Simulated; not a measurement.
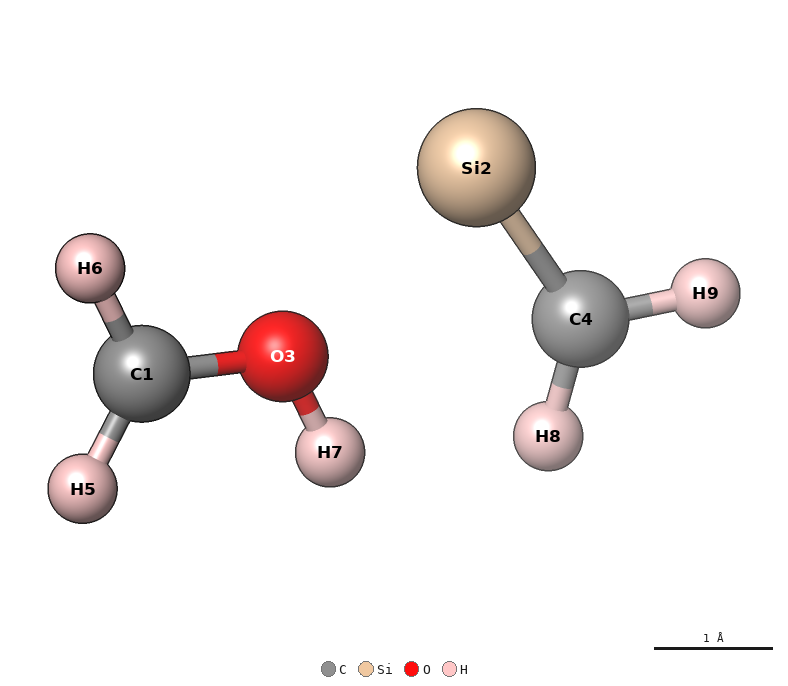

Orthographic view. Atoms fade into the background with distance from the viewer. State: charge +1, singlet. The computed structure is the end point of a PBE-D4/def2-SVP optimisation. No frequency run is at hand to confirm it as a minimum.

List the bonded neighbours of every atom.

C1: O3, H5, H6
Si2: C4
O3: C1, H7
C4: Si2, H8, H9
H5: C1
H6: C1
H7: O3
H8: C4
H9: C4

Time and hardware: the run behind this (9 atoms in its input) needed 13 s of wall time on 2 threads of AMD EPYC 9R45. The host was shared, so the time is rough. The program was a development build.
